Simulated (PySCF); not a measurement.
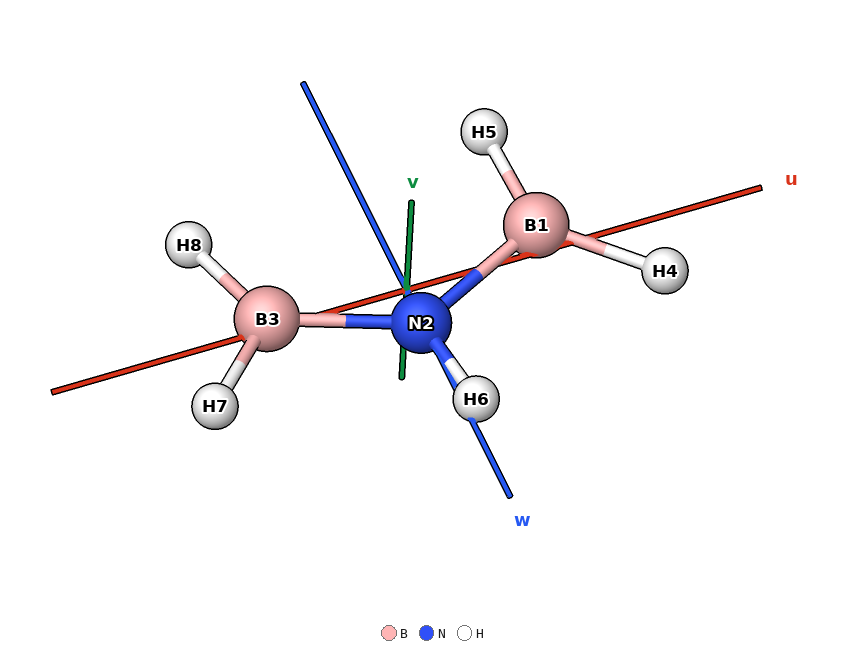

The lines u, v and w are the principal axes of the static dipole polarisability. Geometry: a frame of a GFN2-xTB molecular-dynamics simulation, not a minimum. Level of theory: PBE0/def2-SVPD (PySCF 2.14.0).

**Along which axis is the molecule most polarisable, and along which least?**

Most along u, least along v.

**Give the three principal values.**

u 48.8, v 28.4, w 36.7 bohr³; mean 38.0, anisotropy 17.8 bohr³.

Timing: the TDDFT PBE0/def2-SVPD run behind this (8 atoms in its input) needed 2.7 s (wall time) on one thread of Arm Neoverse V1, with a peak memory of 0.44 GiB. The host was shared with other jobs.
